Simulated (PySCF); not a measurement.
# B₂FH₃O: spin-spin couplings and electronic excitations at several levels of theory, part 2 of 2

PySCF 2.14.0. Atoms count from 0.

### Step 8. Excited states and response: PBE/def2-SVPD

The job: settings as JSON, then the geometry in Å.

```
{"job": {"kind": "uv", "xc": "PBE", "basis": "def2-SVPD", "ip": true}, "charge": 0, "multiplicity": 1}
B     -1.243879    -0.519142    -0.036612
O      0.002856    -0.036183     0.008161
B      1.224340     0.500195    -0.008412
F      1.917058     0.546169     1.118433
H     -2.165943     0.236089     0.169253
H     -1.401047    -1.693517    -0.279275
H      1.702078     0.935705    -1.024061
```

With the program's defaults for keys left out, this is: TDDFT PBE/def2-SVPD, vertical, gas phase, core orbitals frozen in the response.

Log:

```text
coarse grid: 6208 points
cycle   1  E = -226.1266561967  dE =  2.991e-01  |g| = 7.098e-01  |ddm| = 3.760e+00
cycle   2  E = -225.7096105393  dE =  4.170e-01  |g| = 1.621e+00  |ddm| = 1.585e+00
cycle   3  E = -226.2116799757  dE = -5.021e-01  |g| = 1.911e-01  |ddm| = 1.112e+00
cycle   4  E = -226.2175191864  dE = -5.839e-03  |g| = 9.584e-02  |ddm| = 2.355e-01
cycle   5  E = -226.2190059635  dE = -1.487e-03  |g| = 1.445e-02  |ddm| = 9.506e-02
cycle   6  E = -226.2190560988  dE = -5.014e-05  |g| = 5.414e-03  |ddm| = 2.980e-02
cycle   7  E = -226.2190645637  dE = -8.465e-06  |g| = 7.672e-04  |ddm| = 9.721e-03
final grid: 61344 points
cycle   8  E = -226.2703942280  dE = -3.594e-05  |g| = 1.099e-02  |ddm| = 6.516e-02
cycle   9  E = -226.2703014505  dE =  9.278e-05  |g| = 2.485e-02  |ddm| = 2.528e-02
cycle  10  E = -226.2704163008  dE = -1.149e-04  |g| = 1.579e-03  |ddm| = 1.706e-02
cycle  11  E = -226.2704169412  dE = -6.403e-07  |g| = 4.675e-04  |ddm| = 2.825e-03
cycle  12  E = -226.2704169788  dE = -3.761e-08  |g| = 9.110e-05  |ddm| = 4.379e-04
cycle  13  E = -226.2704169803  dE = -1.495e-09  |g| = 1.297e-05  |ddm| = 1.462e-04
cycle  14  E = -226.2704169803  dE = -4.542e-11  |g| = 5.581e-06  |ddm| = 3.140e-05
converged SCF energy = -226.2704169803

Static polarisability (au): isotropic 37.132, principal 30.362 30.657 50.378

Singlet excitations
state   eV       nm        f      main configurations
  1   5.6122    220.9   0.00003   H->L 1.00
  2   6.7749    183.0   0.04310   H->L+1 0.67, H-1->L 0.30
  3   6.9094    179.4   0.16757   H-1->L 0.63, H->L+1 0.30
  4   7.6208    162.7   0.01331   H->L+2 1.00
  5   7.9179    156.6   0.02269   H-1->L+1 0.98
  6   8.2678    150.0   0.17365   H-2->L 0.86
  7   8.3249    148.9   0.04549   H->L+3 0.99
  8   8.5509    145.0   0.00021   H-3->L 0.98
  9   8.6781    142.9   0.00007   H-2->L+1 0.98
 10   8.8559    140.0   0.00062   H->L+4 0.98

Triplet excitations (Tamm-Dancoff, eV): 5.0507 6.0584 6.3804 7.0750
Vertical ionisation energy (delta-SCF) = 11.1864 eV
Vertical electron affinity (delta-SCF) = -0.6383 eV
```

It took 30 s on 1 thread of Arm Neoverse N1, shared host; peak memory 0.42 GiB.

This run: HOMO -7.54 eV, LUMO -2.09 eV; lowest singlet 5.61 eV.

### Step 9. Ultraviolet spectrum: B3LYP/def2-SVPD

Settings changed since step 8:

```diff
@@ -1,2 +1,2 @@
-{"job": {"kind": "uv", "xc": "PBE", "basis": "def2-SVPD", "ip": true}, "charge": 0, "multiplicity": 1}
+{"job": {"kind": "uv", "xc": "B3LYP", "basis": "def2-SVPD", "ip": true}, "charge": 0, "multiplicity": 1}
 B     -1.243879    -0.519142    -0.036612
```

With the program's defaults for keys left out, this is: TDDFT B3LYP/def2-SVPD, vertical, gas phase, core orbitals frozen in the response.

Log:

```text
coarse grid: 6208 points
cycle   1  E = -226.4205974608  dE =  3.188e-01  |g| = 7.096e-01  |ddm| = 3.587e+00
cycle   2  E = -226.2360112973  dE =  1.846e-01  |g| = 1.230e+00  |ddm| = 1.413e+00
cycle   3  E = -226.5080682228  dE = -2.721e-01  |g| = 9.532e-02  |ddm| = 8.664e-01
cycle   4  E = -226.5092945696  dE = -1.226e-03  |g| = 5.783e-02  |ddm| = 1.291e-01
cycle   5  E = -226.5098327962  dE = -5.382e-04  |g| = 5.275e-03  |ddm| = 4.303e-02
cycle   6  E = -226.5098389088  dE = -6.113e-06  |g| = 1.650e-03  |ddm| = 1.231e-02
final grid: 61344 points
cycle   7  E = -226.5508405807  dE = -3.188e-05  |g| = 2.369e-03  |ddm| = 6.140e-02
cycle   8  E = -226.5508395483  dE =  1.032e-06  |g| = 3.496e-03  |ddm| = 7.593e-03
cycle   9  E = -226.5508417688  dE = -2.221e-06  |g| = 5.100e-04  |ddm| = 3.140e-03
cycle  10  E = -226.5508418251  dE = -5.628e-08  |g| = 1.108e-04  |ddm| = 8.667e-04
cycle  11  E = -226.5508418277  dE = -2.581e-09  |g| = 2.833e-05  |ddm| = 1.859e-04
cycle  12  E = -226.5508418278  dE = -1.194e-10  |g| = 1.357e-05  |ddm| = 4.411e-05
converged SCF energy = -226.5508418278

Static polarisability (au): isotropic 35.106, principal 29.143 29.679 46.495

Singlet excitations
state   eV       nm        f      main configurations
  1   5.9291    209.1   0.00003   H->L 0.99
  2   7.6283    162.5   0.17462   H->L+1 0.98
  3   8.0092    154.8   0.12248   H-1->L 0.97
  4   8.1644    151.9   0.02647   H->L+2 0.97
  5   8.3243    148.9   0.02478   H-1->L+1 0.97
  6   8.8893    139.5   0.04815   H->L+3 0.96
  7   9.1912    134.9   0.11187   H-2->L 0.92
  8   9.3000    133.3   0.00173   H-2->L+1 0.76, H-3->L 0.21
  9   9.3509    132.6   0.00060   H-3->L 0.71, H-2->L+1 0.22
 10   9.5763    129.5   0.00246   H->L+5 0.63, H->L+4 0.34

Triplet excitations (Tamm-Dancoff, eV): 5.3908 6.8218 7.1684 7.4929
Vertical ionisation energy (delta-SCF) = 11.5459 eV
Vertical electron affinity (delta-SCF) = -0.7716 eV
```

Wall time 30 s (1 thread of Arm Neoverse N1, shared host); peak memory 0.47 GiB.

This run: HOMO -8.76 eV, LUMO -1.29 eV; lowest singlet 5.93 eV.

### Step 10. TDDFT and polarisability: PBE0/def2-SVPD

Settings changed since step 9:

```diff
@@ -1,2 +1,2 @@
-{"job": {"kind": "uv", "xc": "B3LYP", "basis": "def2-SVPD", "ip": true}, "charge": 0, "multiplicity": 1}
+{"job": {"kind": "uv", "xc": "PBE0", "basis": "def2-SVPD", "ip": true}, "charge": 0, "multiplicity": 1}
 B     -1.243879    -0.519142    -0.036612
```

With the program's defaults for keys left out, this is: TDDFT PBE0/def2-SVPD, vertical, gas phase, core orbitals frozen in the response.

Log:

```text
coarse grid: 6208 points
cycle   1  E = -226.1725290638  dE =  3.175e-01  |g| = 6.364e-01  |ddm| = 3.451e+00
cycle   2  E = -226.0664956926  dE =  1.060e-01  |g| = 9.985e-01  |ddm| = 1.259e+00
cycle   3  E = -226.2443982327  dE = -1.779e-01  |g| = 6.931e-02  |ddm| = 7.234e-01
cycle   4  E = -226.2450023990  dE = -6.042e-04  |g| = 4.476e-02  |ddm| = 9.661e-02
cycle   5  E = -226.2453321585  dE = -3.298e-04  |g| = 3.852e-03  |ddm| = 3.275e-02
cycle   6  E = -226.2453353052  dE = -3.147e-06  |g| = 1.085e-03  |ddm| = 9.079e-03
final grid: 61344 points
cycle   7  E = -226.2838746131  dE = -2.647e-05  |g| = 6.690e-03  |ddm| = 4.257e-02
cycle   8  E = -226.2838622317  dE =  1.238e-05  |g| = 1.075e-02  |ddm| = 1.492e-02
cycle   9  E = -226.2838829243  dE = -2.069e-05  |g| = 5.411e-04  |ddm| = 7.633e-03
cycle  10  E = -226.2838830006  dE = -7.635e-08  |g| = 1.404e-04  |ddm| = 1.498e-03
cycle  11  E = -226.2838830033  dE = -2.631e-09  |g| = 6.552e-05  |ddm| = 1.655e-04
cycle  12  E = -226.2838830040  dE = -7.045e-10  |g| = 1.094e-05  |ddm| = 6.172e-05
converged SCF energy = -226.2838830040

Static polarisability (au): isotropic 34.674, principal 28.791 29.310 45.920

Singlet excitations
state   eV       nm        f      main configurations
  1   5.9627    207.9   0.00003   H->L 0.99
  2   7.8103    158.7   0.18558   H->L+1 0.98
  3   8.2083    151.0   0.13638   H-1->L 0.98
  4   8.3653    148.2   0.03960   H->L+2 0.91
  5   8.4153    147.3   0.01773   H-1->L+1 0.92
  6   9.1229    135.9   0.04689   H->L+3 0.93
  7   9.4077    131.8   0.10519   H-2->L 0.91
  8   9.4762    130.8   0.00174   H-2->L+1 0.68, H-3->L 0.27
  9   9.5375    130.0   0.00068   H-3->L 0.63, H-2->L+1 0.29
 10   9.8196    126.3   0.00126   H->L+5 0.82, H->L+4 0.12

Triplet excitations (Tamm-Dancoff, eV): 5.3305 6.9247 7.2372 7.4441
Vertical ionisation energy (delta-SCF) = 11.5229 eV
```

Run time: 20 s. Hardware: 1 thread of Arm Neoverse N1, shared host; peak memory 0.47 GiB.

In short: HOMO -8.96 eV, LUMO -1.04 eV; lowest singlet 5.96 eV.

### Step 11. TDDFT and polarisability: BHandHLYP/def2-SVPD

Settings changed since step 10:

```diff
@@ -1,2 +1,2 @@
-{"job": {"kind": "uv", "xc": "PBE0", "basis": "def2-SVPD", "ip": true}, "charge": 0, "multiplicity": 1}
+{"job": {"kind": "uv", "xc": "BHandHLYP", "basis": "def2-SVPD", "ip": true}, "charge": 0, "multiplicity": 1}
 B     -1.243879    -0.519142    -0.036612
```

Method: TDDFT BHandHLYP/def2-SVPD, vertical, gas phase, core orbitals frozen in the response.

Log:

```text
coarse grid: 6208 points
cycle   1  E = -226.3391230911  dE =  3.489e-01  |g| = 6.372e-01  |ddm| = 3.308e+00
cycle   2  E = -226.3264637273  dE =  1.266e-02  |g| = 7.214e-01  |ddm| = 1.233e+00
cycle   3  E = -226.4152952058  dE = -8.883e-02  |g| = 4.240e-02  |ddm| = 5.554e-01
cycle   4  E = -226.4155671157  dE = -2.719e-04  |g| = 3.056e-02  |ddm| = 8.871e-02
cycle   5  E = -226.4157248390  dE = -1.577e-04  |g| = 4.371e-03  |ddm| = 2.637e-02
cycle   6  E = -226.4157285377  dE = -3.699e-06  |g| = 5.477e-04  |ddm| = 9.305e-03
final grid: 61344 points
cycle   7  E = -226.4426462253  dE = -1.329e-05  |g| = 9.634e-04  |ddm| = 4.284e-02
cycle   8  E = -226.4426463648  dE = -1.395e-07  |g| = 7.084e-04  |ddm| = 3.670e-03
cycle   9  E = -226.4426464362  dE = -7.144e-08  |g| = 2.354e-04  |ddm| = 6.458e-04
cycle  10  E = -226.4426464472  dE = -1.097e-08  |g| = 4.375e-05  |ddm| = 2.646e-04
cycle  11  E = -226.4426464476  dE = -3.563e-10  |g| = 1.447e-05  |ddm| = 5.490e-05
converged SCF energy = -226.4426464476

Static polarisability (au): isotropic 32.799, principal 27.649 28.389 42.359

Singlet excitations
state   eV       nm        f      main configurations
  1   6.3035    196.7   0.00003   H->L 0.96
  2   8.6764    142.9   0.26399   H->L+1 0.94
  3   8.8383    140.3   0.07539   H-1->L+1 0.53, H->L+2 0.39
  4   8.8639    139.9   0.00219   H->L+2 0.51, H-1->L+1 0.41
  5   9.2392    134.2   0.12390   H-1->L 0.90
  6   9.6395    128.6   0.04440   H->L+3 0.77, H->L+5 0.17
  7  10.1562    122.1   0.00119   H-3->L 0.68, H-2->L+1 0.11
  8  10.2458    121.0   0.00614   H-2->L+1 0.78, H-3->L 0.09
  9  10.2895    120.5   0.06590   H-2->L 0.60, H-4->L 0.31
 10  10.4825    118.3   0.00023   H->L+5 0.67, H->L+3 0.11

Triplet excitations (Tamm-Dancoff, eV): 5.6882 7.7504 7.8890 8.0136
Vertical ionisation energy (delta-SCF) = 11.7378 eV
```

It took 19 s on 1 thread of Arm Neoverse N1, shared host; peak memory 0.47 GiB.

In short: HOMO -10.35 eV, LUMO -0.02 eV; lowest singlet 6.30 eV.

### Step 12. TDDFT and polarisability: CAM-B3LYP/def2-SVPD

Settings changed since step 11:

```diff
@@ -1,2 +1,2 @@
-{"job": {"kind": "uv", "xc": "BHandHLYP", "basis": "def2-SVPD", "ip": true}, "charge": 0, "multiplicity": 1}
+{"job": {"kind": "uv", "xc": "CAM-B3LYP", "basis": "def2-SVPD", "ip": true}, "charge": 0, "multiplicity": 1}
 B     -1.243879    -0.519142    -0.036612
```

With the program's defaults for keys left out, this is: TDDFT CAM-B3LYP/def2-SVPD, vertical, gas phase, core orbitals frozen in the response.

Log:

```text
coarse grid: 6208 points
cycle   1  E = -226.3287324870  dE =  3.641e-01  |g| = 6.916e-01  |ddm| = 3.286e+00
cycle   2  E = -226.2816115825  dE =  4.712e-02  |g| = 9.029e-01  |ddm| = 1.367e+00
cycle   3  E = -226.4185158661  dE = -1.369e-01  |g| = 4.397e-02  |ddm| = 6.417e-01
cycle   4  E = -226.4187488154  dE = -2.329e-04  |g| = 3.885e-02  |ddm| = 9.568e-02
cycle   5  E = -226.4189983053  dE = -2.495e-04  |g| = 5.866e-03  |ddm| = 3.073e-02
cycle   6  E = -226.4190052202  dE = -6.915e-06  |g| = 9.873e-04  |ddm| = 1.222e-02
final grid: 61344 points
cycle   7  E = -226.4599292744  dE = -2.457e-05  |g| = 1.654e-03  |ddm| = 4.999e-02
cycle   8  E = -226.4599291816  dE =  9.272e-08  |g| = 2.047e-03  |ddm| = 4.702e-03
cycle   9  E = -226.4599298531  dE = -6.715e-07  |g| = 1.407e-04  |ddm| = 1.323e-03
cycle  10  E = -226.4599298598  dE = -6.670e-09  |g| = 6.993e-05  |ddm| = 3.202e-04
cycle  11  E = -226.4599298607  dE = -9.518e-10  |g| = 2.157e-05  |ddm| = 9.751e-05
converged SCF energy = -226.4599298607

Static polarisability (au): isotropic 34.439, principal 28.905 29.443 44.968

Singlet excitations
state   eV       nm        f      main configurations
  1   5.9861    207.1   0.00003   H->L 0.97
  2   8.2762    149.8   0.24994   H->L+1 0.95
  3   8.4655    146.5   0.06306   H-1->L+1 0.69, H->L+2 0.24
  4   8.4885    146.1   0.00491   H->L+2 0.66, H-1->L+1 0.26
  5   8.7879    141.1   0.13305   H-1->L 0.92
  6   9.2871    133.5   0.04174   H->L+3 0.76, H->L+5 0.18
  7   9.6043    129.1   0.00294   H-2->L+1 0.87
  8   9.7108    127.7   0.00060   H-3->L 0.76, H-5->L 0.12
  9   9.7975    126.5   0.06089   H-2->L 0.72, H-4->L 0.20
 10  10.0708    123.1   0.01812   H-1->L+2 0.77

Triplet excitations (Tamm-Dancoff, eV): 5.4179 7.3358 7.5877 7.5987
Vertical ionisation energy (delta-SCF) = 11.6891 eV
```

Wall time 22 s (1 thread of Arm Neoverse N1, shared host); peak memory 0.49 GiB.

Key values: HOMO -10.41 eV, LUMO 0.03 eV; lowest singlet 5.99 eV.

### Step 13. Side by side: spin-spin couplings

Couplings (Hz), each a mean over the pairs like the one named, with basis size and wall time:

```
            run  B2–H6  B0–H4   B2–F3  F3–H6  O1–B2  B0–O1  O1–H6  functions   time
B3LYP/def2-TZVP  197.4  154.5  -142.2  102.0  -38.3  -26.0  -19.4        142   18 s
  B3LYP/cc-pVTZ  190.7  150.6  -140.5   91.0  -40.0  -28.1  -16.3        162   21 s
   B3LYP/6-31G*  207.9  166.6   -51.8   85.5  -39.9  -31.3  -15.7         62  7.3 s
```

### Step 14. Run by run: electronic excitations

Excitations and ground-state properties, with basis size and wall time:

```
                run  lowest singlet (eV)  brightest (eV)      f  gap (eV)  α (Å³)  μ (D)  functions   time
       HF/def2-SVPD                 6.89           10.07  0.360     14.40    4.49   1.20        110  4.7 s
      LDA/def2-SVPD                 5.45            6.75  0.186      5.24    5.60   0.92        110   20 s
      PBE/def2-SVPD                 5.61            8.27  0.174      5.45    5.50   0.87        110   30 s
    B3LYP/def2-SVPD                 5.93            7.63  0.175      7.47    5.20   0.99        110   30 s
     PBE0/def2-SVPD                 5.96            7.81  0.186      7.92    5.14   0.99        110   20 s
BHandHLYP/def2-SVPD                 6.30            8.68  0.264     10.32    4.86   1.11        110   19 s
CAM-B3LYP/def2-SVPD                 5.99            8.28  0.250     10.44    5.10   1.02        110   22 s
```

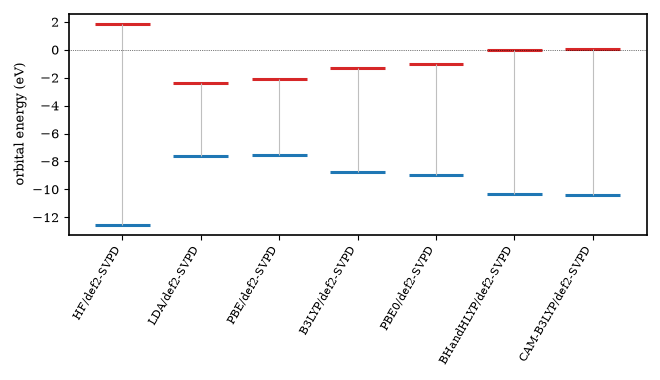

HOMO (blue) and LUMO (red) run by run.

### Step 15. Summary of results

The summary covers parts 1 to 2.

```
                                       quantity                         value
                                    point group                            Cs
           rotational constants (main isotopes)         42.05, 4.36, 4.10 GHz
largest coupling of the table (B3LYP/def2-TZVP)       1J(B,H) B2–H6, 197.4 Hz
                  lowest singlet (HF/def2-SVPD)   6.89 eV (180 nm), f = 0.000
       brightest single state of those computed  state 4, 10.07 eV, f = 0.360
                                 lowest triplet                       6.04 eV
              vertical ionisation energy (ΔSCF)                      11.35 eV
        range of J(B2,H6), mean over like pairs             190.7 to 207.9 Hz
                    range of the lowest singlet               5.45 to 6.89 eV
```

What this shows: Single values in the summary come from the first run of each kind that ended normally (B3LYP/def2-TZVP; HF/def2-SVPD), which need not be the best level. The optimisation took 14 steps and gained 0.245 eV; among the close pairs (by a distance rule), B2–F3 changed most, from 1.378 to 1.324 Å. No frequency check was run at this level, so the end point may be a saddle. In the run at B3LYP/def2-TZVP, the largest coupling of the table is B2–H6, 197.4 Hz, of which the Fermi-contact term gives 196.9 Hz. The first singlet state (HOMO→LUMO+1 0.59, HOMO→LUMO+2 0.13) lies at 6.89 eV and is dark; of the 10 states computed, the strongest absorption comes from state 4 at 10.07 eV. The lowest triplet lies 0.86 eV below the lowest singlet (triplets in Tamm-Dancoff, singlets in full TDDFT). At HF/def2-SVPD, the highest states lie near or above the ionisation energy, where they hang on the basis. The orbital energy would give 12.52 eV for ionisation, ΔSCF gives 11.35 eV. The coupling B2–H6, as a mean over pairs of its kind, runs from 190.7 Hz (B3LYP/cc-pVTZ) to 207.9 Hz (B3LYP/6-31G*). The lowest singlet runs from 5.45 eV (LDA/def2-SVPD) to 6.89 eV (HF/def2-SVPD), while the orbital gap spans 5.24 to 14.40 eV: the excitation energy moves far less from run to run than the orbital gap does. The lowest state need not be the same one in every run. The runs solved for a few states only, so the brightest column depends on that window. Couplings from bases without tight functions are rough.
